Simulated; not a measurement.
H6N2Si···H4OSi

Input file:

```
crystal:
  periodic: [false, false, false]
  atoms:
    - { symbol: Si, position_ang: [-0.8576, -0.0398, -1.0658] }
    - { symbol: "N", position_ang: [0.2972, -1.8035, -0.8287] }
    - { symbol: H, position_ang: [-1.2548, -0.4219, -2.4395] }
    - { symbol: H, position_ang: [-2.0849, -0.0825, -0.2825] }
    - { symbol: "N", position_ang: [0.1464, 1.2961, -1.4408] }
    - { symbol: H, position_ang: [0.4818, -1.1552, 0.3249] }
    - { symbol: O, position_ang: [0.0364, -0.0555, 0.8024] }
    - { symbol: Si, position_ang: [0.385, 0.6311, 2.2051] }
    - { symbol: H, position_ang: [-0.2047, -2.6729, -0.7704] }
    - { symbol: H, position_ang: [1.1078, -1.886, -1.4162] }
    - { symbol: H, position_ang: [-0.0601, 1.847, -2.256] }
    - { symbol: H, position_ang: [0.526, 1.8583, -0.6997] }
    - { symbol: H, position_ang: [1.7466, 1.1857, 2.1531] }
    - { symbol: H, position_ang: [0.3086, -0.4067, 3.2391] }
    - { symbol: H, position_ang: [-0.5738, 1.7058, 2.4749] }
basis:
  gaussian: { orbitals: cc-pVDZ }
hamiltonian:
  xc: pbe
  dispersion: d4
relax:
  f_tol: 0.15
  max_steps: 25
  restrain:
    - { distance: [0, 6], at: 3.07, k: 30.0 }
    - { distance: [5, 1], at: 2.32, k: 30.0 }
    - { distance: [0, 1], at: 1.82, k: 30.0 }
    - { distance: [5, 6], at: 0.97, k: 30.0 }
output:
  orbitals: {}
```

Launched as:

```sh
dft run input.yaml --threads 4 --pin off --max-ram 5120MiB --backend cpu --events-out ev --progress --plain --runs-dir out
```

The fields are those of the run's last geometry, not of the input's.

Not at a stationary point (largest force 0.6 eV/Å).

These are results of RKS PBE-D4/cc-pVDZ, not measurements.

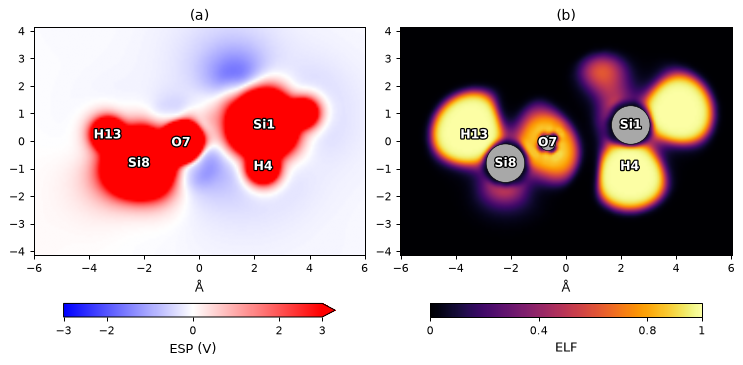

Figure 1. (a) molecular electrostatic potential; (b) ELF on the plane of atoms O7, Si8 and H13. Grey discs cover the atomic cores in the ELF map.

Q: What do the fields say about this system?

A:
- The plane passes through Si, H and O nuclei.
- Si–O (1.71 Å): the ELF peaks at about 0.85 between the atoms, as expected for a shared but strongly polarised pair.
- Si–H (1.51 Å): the ELF climbs to about 1 towards the hydrogen, as it does in any bond to H.
- The ELF also peaks beside O7, away from the bonds: lone-pair regions.
- Outside the dense part of the complex the potential is most negative (−1.6 V) near N5, which lies off the plane.

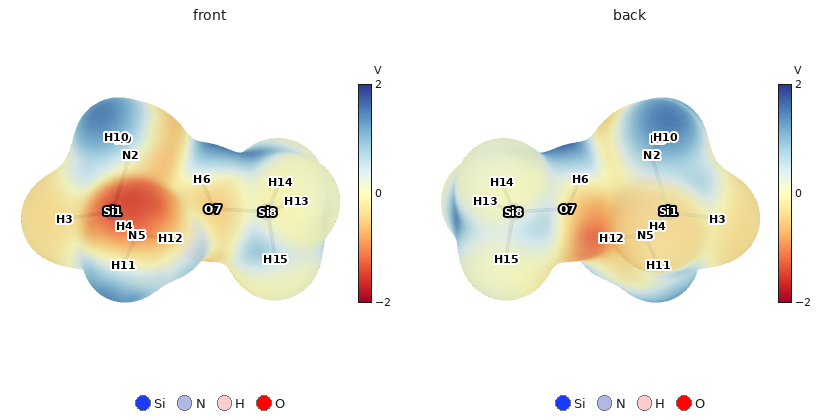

Figure 2. The electrostatic potential painted on the density surface at 0.002 e/bohr³, seen from the front and from behind; red is negative and blue positive.

Q: Which sites attract a positive test charge, and which a negative one?

A: A positive charge is drawn to the negative regions and a negative charge to the positive ones. The most negative region (about −1.5 V) lies over N5, the most positive (about +1.5 V) over H6, H9 and H10. N5 is a likely acceptor of a hydrogen bond.

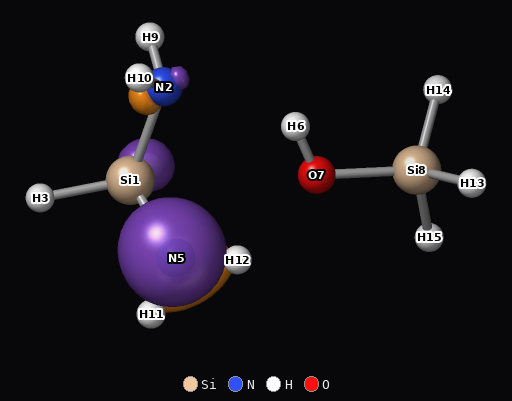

Figure 3. The HOMO at ±0.2 Å⁻³ᐟ² (orange and purple are the two phases), seen at a tilt.

Q: Where does this orbital lie, and at what energy?

A: By Hirshfeld shares it lies mainly on N5 (about 65 %) and H4 (about 5 %); largely a lone pair of N5. Its energy is −5.63 eV.

Run time: the PBE-D4/cc-pVDZ relaxation behind this (15 atoms in its input) took 33 s of wall time on 4 threads of Arm Neoverse N1, with a peak memory of 0.19 GiB. The host was shared with other jobs. The program was a development build.
